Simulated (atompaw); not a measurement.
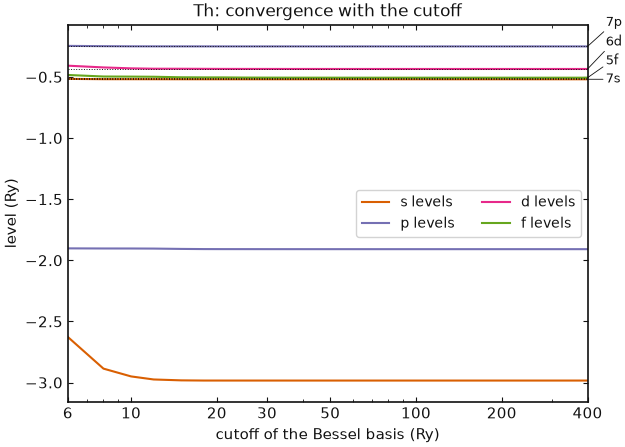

The pseudo-atom Hamiltonian at the reference potential is diagonalised in spherical Bessel functions (20 bohr box) up to the cutoff. Curves: the lowest levels of each channel that holds a bound state. Dotted lines: the all-electron valence levels.

```yaml
element: thorium (Th)
generator: atompaw 4.2.0.5
type: PAW
functional: LDA (PW92)
relativity: scalar-relativistic
frozen_core: [Rn]
valence_charge: 4
reference_configuration: 5f0 6d2 7s1.5 7p0 (charge +0.5)
partial_waves: 7s (bound): rc 3.00 bohr; 7s channel at 0.3 Ry: rc 3.00 bohr; 7p (bound, empty): rc 3.00 bohr; 7p channel at 0.45 Ry: rc 3.00 bohr; 6d (bound): rc 3.00 bohr; 6d channel at 3 Ry: rc 3.00 bohr; 5f (bound, empty): rc 3.00 bohr; 5f channel at 0.2 Ry: rc 1.65 bohr
local_potential: ultrasoft scheme with l = 4 at 1 Ry, radius 3.00 bohr
core_correction: smooth core density matched at 1.90 bohr
augmentation_charge: sinc compensation charge, radius 2.75 bohr; PAW radius 3.00 bohr; waves and projectors: custom polynom2 7 10 vanderbiltortho
```

**Is there a ghost state?**

Ghost states below the valence levels: s at -40.6 eV, p at -26.0 eV. A ghost is a curve that settles on no dotted line: a bound state with no counterpart among the valence levels. The p ghost lies close to the 6p core level of the all-electron atom (-1.94 Ry), so the potential binds a state that should have stayed in the core. In Ry: s -2.98, p -1.91.

**Read the all-electron valence levels.**

7s: -0.52 Ry; 7p: -0.25 Ry; 6d: -0.44 Ry; 5f: -0.51 Ry.

**Does the ghost need a high cutoff to show?**

The lowest s curve lies clearly below the lowest valence level of its channel already at the lowest cutoff, 6 Ry, and ends at -2.98 Ry.

Run time: the atompaw run behind this took 24 s of wall time on one thread (processor not recorded).
